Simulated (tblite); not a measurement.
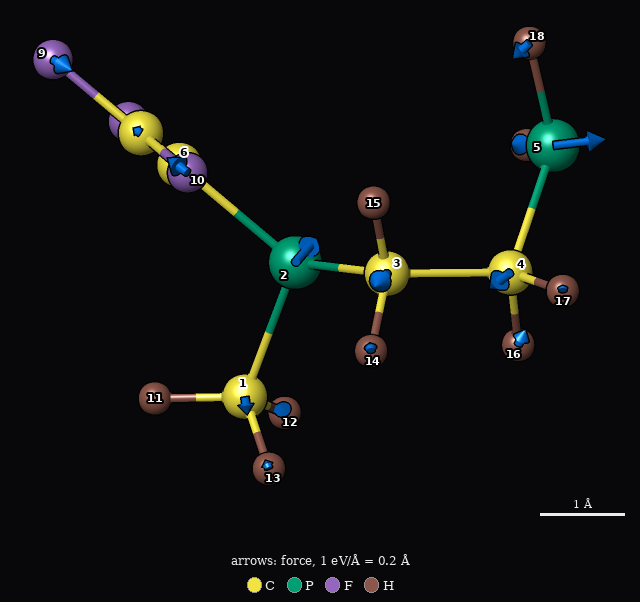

Starting geometry of C5H9F3P2 with the computed forces as blue arrows. The picture is a ball-and-stick view, seen at a tilt.

Method: GFN2-xTB geometry optimisation, gas phase in tblite. 

Q: What follows when this structure is relaxed?

A: It isn't relaxed: the largest force vector, on a P atom, is 3.54 eV/Å. The final displacements have little in common with the starting forces (cosine between the two patterns 0.29). An F atom moves most after the best rigid fit: 2.30 Å. By element the largest moves are F 2.30 Å, H 1.31 Å, C 0.73 Å, P 0.65 Å. Among the contacts that change: C–P 1.816 → 1.866 Å, C–H 1.141 → 1.094 Å, C–F 1.371 → 1.324 Å, H–P 1.437 → 1.397 Å. Bond angles that change, for instance: H–P–H 114.4° → 91.8°, C–P–H 114.9° → 95.5°, C–P–H 115.0° → 95.5°. The energy falls by 255.2 kJ/mol in 181 geometry steps. The run took 1.8 s on 1 thread of Arm Neoverse V1, on a shared host.
